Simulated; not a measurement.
# States layer by layer in three layers of antimonene

The density of states of three layers of antimonene, projected onto the atoms of each layer (r²SCAN-D4, 18 × 18 k-points in the plane). Symbols along the top name the layers, the dashed line is the valence edge. The brightest or darkest 1 % of values share one colour.

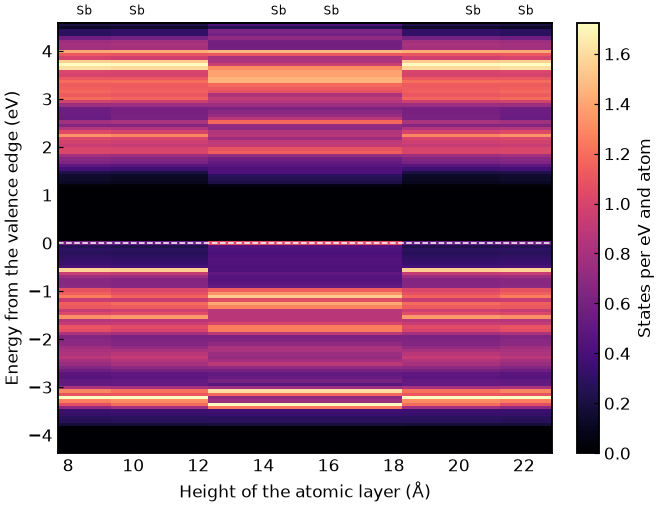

On this mesh of k-points the gap is 1.16 eV, and no layer has states in it. Spin–orbit coupling is left out. Whether such a sheet can be made isn't tested here.

Unless a measurement is named, the values are calculated.

The run (SCF and DOS, r2SCAN-D4, Sb, 6 atoms, k-mesh 18×18×1, cutoff 500 eV) took 2.1 min on 4 threads of Arm Neoverse V1, shared host.
